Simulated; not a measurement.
## Electronic structure of ClH2InO2 in real space

Input file:

```
crystal:
  periodic: [false, false, false]
  atoms:
    - {symbol: In, position_ang: [-0.769950, 0.581393, 0.494720]}
    - {symbol: O, position_ang: [1.025809, -0.539563, -0.249946]}
    - {symbol: O, position_ang: [-1.266449, -1.176717, 0.024572]}
    - {symbol: H, position_ang: [0.088630, -1.164519, -0.301506]}
    - {symbol: Cl, position_ang: [-0.542112, 2.744324, 1.131599]}
    - {symbol: H, position_ang: [1.464172, -0.444918, -1.099440]}
basis:
  gaussian: {orbitals: def2-TZVPP}
hamiltonian: {xc: pbe0, dispersion: d4}
output: {orbitals: {seedname: orbitals}}
```

Command:

```sh
dft run in.yaml --threads 4 --pin off --events-out ev --progress --plain --max-ram 9574MiB
```

A transition-state structure; geometry: PBE0-D4/def2-TZVP; core potentials replace the inner electrons of In.

Computed with RKS PBE0-D4/def2-TZVPP.

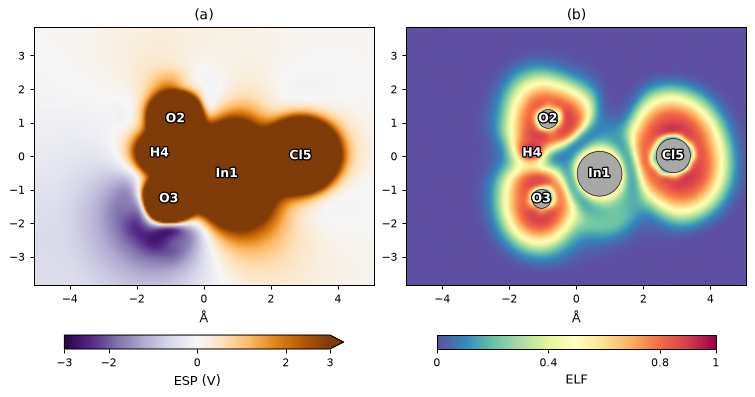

Figure 1. (a) electrostatic potential; (b) ELF on the plane of atoms O2, In1 and O3. Grey discs cover the atomic cores in the ELF map.

What do the fields say about this system?

- Atoms in the plane: In, O, H and Cl.
- In–O (1.89 Å): the ELF peaks at about 0.75 in the valence shell of O, 0.6 Å from its nucleus, and drops to about 0.20 between the two atoms.
- In–Cl (2.27 Å): the ELF peaks at about 0.80 in the valence shell of Cl, 0.8 Å from its nucleus, and drops to about 0.15 between the two atoms.
- In–H (2.10 Å): the ELF climbs to about 0.75 towards the hydrogen.
- The ELF also peaks beside O3 and Cl5, away from the bonds: lone-pair regions.
- In this plane, outside the dense part of the molecule, the potential is most negative (−2.7 V) near O3.

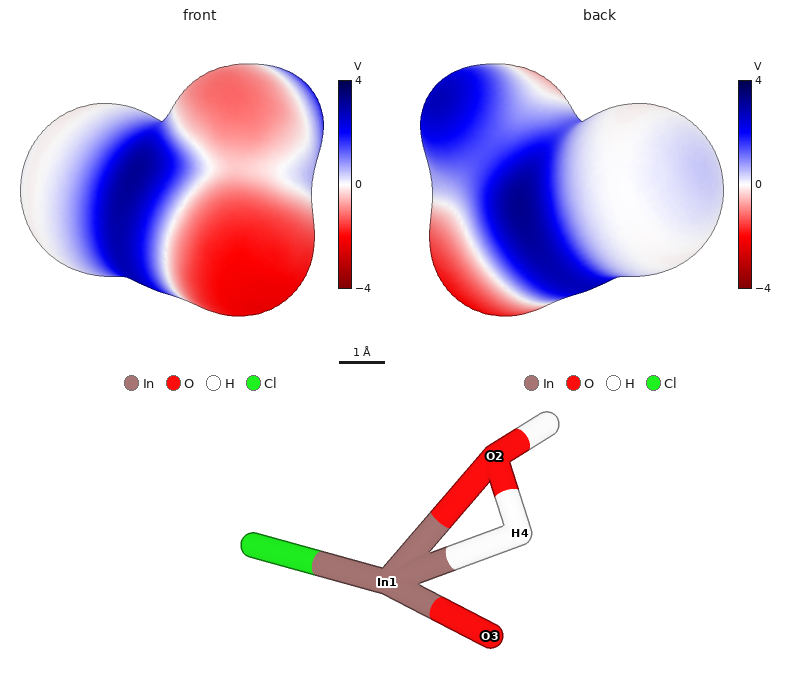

Figure 2. The electrostatic potential painted on the density surface at 0.002 e/bohr³, seen from the front and from behind; the colour scale runs from red (negative) to blue (positive). The bare structure is drawn below in the same view.

Describe the electrostatic potential map.

The most negative region (about −2.2 V) lies over O3, the most positive (about +3.2 V) over In1. O3 is a likely acceptor of a hydrogen bond.

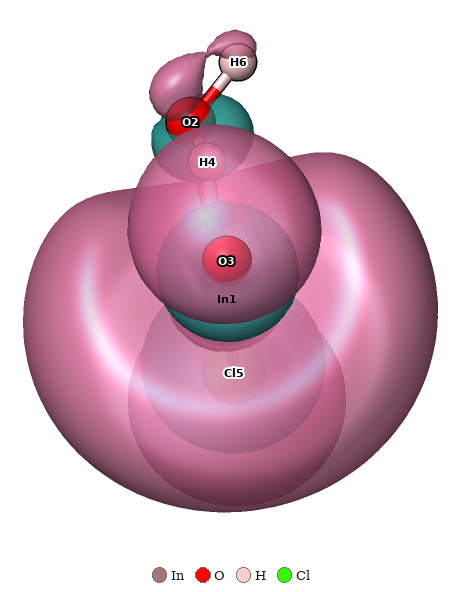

Figure 3. One frontier orbital at ±0.05 Å⁻³ᐟ² (teal and pink are the two phases), seen at an oblique angle.

Which orbital is it: HOMO or LUMO?

The LUMO, at −2.53 eV. By Hirshfeld shares it lies mainly on In1 (about 50 %), Cl5 (about 25 %) and O3 (about 20 %).

Timing: the PBE0-D4/def2-TZVPP run behind this (6 atoms in its input) took 2.1 s on 4 threads of Arm Neoverse V1. The host was shared, and the program was a development build.
